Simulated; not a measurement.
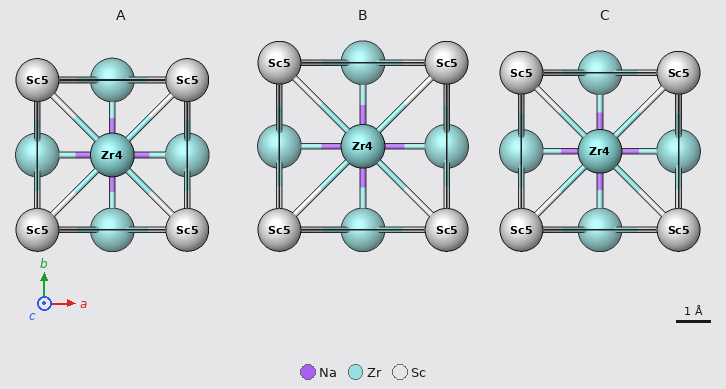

3 geometries from one relaxation of crystalline NaZr$_{3}$Sc (a generated structure, set up in Pm-3m) (coarse preliminary run), in shuffled order. A ball-and-stick model of the cell of the calculation, seen along the c axis.

The calculation used an electronic-structure code, DFT PBE, scalar-relativistic, plane waves, PAW. (plane-wave cutoff 420 eV; k-point mesh 4 × 4 × 4; occupations gaussian; smearing width 0.1 eV; no spin polarisation; cell and atoms relaxed; force threshold 0.04 eV/Å; at most 70 steps)

> Put them in the order of the run, from the start to the converged end.

A, C, B. They are steps 0, 1, 5, at +582 meV per atom, +174 meV per atom relative to the last. No atom moves by more than 0.005 Å relative to the cell. The volume changes by +38.9 %, with a = b = c 4.524 → 5.047 Å (+11.6 %). Near-neighbour distances that change, for instance: Sc–Zr 3.199 → 3.569 Å, Zr–Zr 3.199 → 3.569 Å, Na–Zr 2.262 → 2.524 Å. The space group stays Pm-3m (No. 221). The energy falls by 582 meV per atom in 4 accepted moves (5 points after the start). All forces vanish by symmetry, so only the cell relaxes. The pressure goes from 33.19 to 0.17 GPa. The SCF was repeated once at an unchanged geometry on a basis and grid sized afresh for the cell, which shifted the energy by 2.9 meV per atom at most.

Time and hardware: the PBE cell relaxation behind this (5 atoms in its input) took 7.6 s (wall time) on one thread of Intel Xeon 6975P-C (Granite Rapids), with a peak memory of 0.48 GiB. The command was `dft run input.yaml --threads 1 --pin off --max-ram 2560MiB --backend cpu --events-out ev --progress --plain --runs-dir out`. The host was shared with other jobs. The program was a development build.
